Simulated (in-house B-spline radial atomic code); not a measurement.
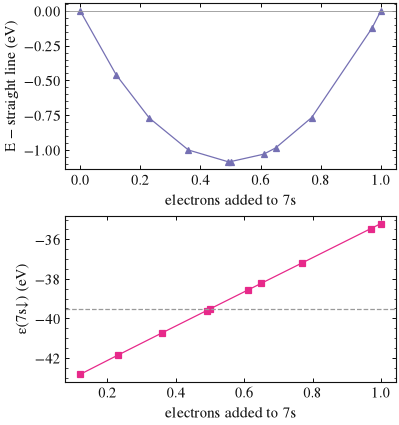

The occupation of the 7s shell is varied from Ds⁴⁺ ([Rn] 5f14 6d5 7s1 (high spin)) to Ds³⁺ ([Rn] 5f14 6d5 7s2 (high spin)), with spherical fractional occupations. The plot shows the total energy less the straight line between the end points, and the eigenvalue of 7s↓ (the dashed line is minus the energy to take the whole electron out). The values are computed.

### Was this Hartree-Fock or a semilocal functional, and how does the plot tell?

It was a semilocal functional (LDA, GGA or meta-GGA): scalar-relativistic (spin-free one-electron X2C) AM05, spin-polarised, spherical fractional occupations, Fermi nucleus, basis-set limit, computed with an in-house B-spline radial code. The curve is convex (below the straight line), with the largest deviation among the points computed, −1.08 eV, at 0.5. The end points differ by 39.5 eV, the energy to take the electron out. The eigenvalue, which is the slope of the energy (Janak's theorem), moves from −42.8 eV at 0.12 to −35.2 eV at 1; for a straight line it would stay constant, and a parabola would sag by an eighth of this change, scaled to a whole electron, 1.08 eV. Convexity is the delocalisation error: fractional charges are too low in energy. For an s shell Hartree-Fock would as a rule bend the other way.

Run times: 11 timed runs behind this took 0.22 to 0.38 s of wall time each (median 0.23 s), on one thread (processor not recorded).
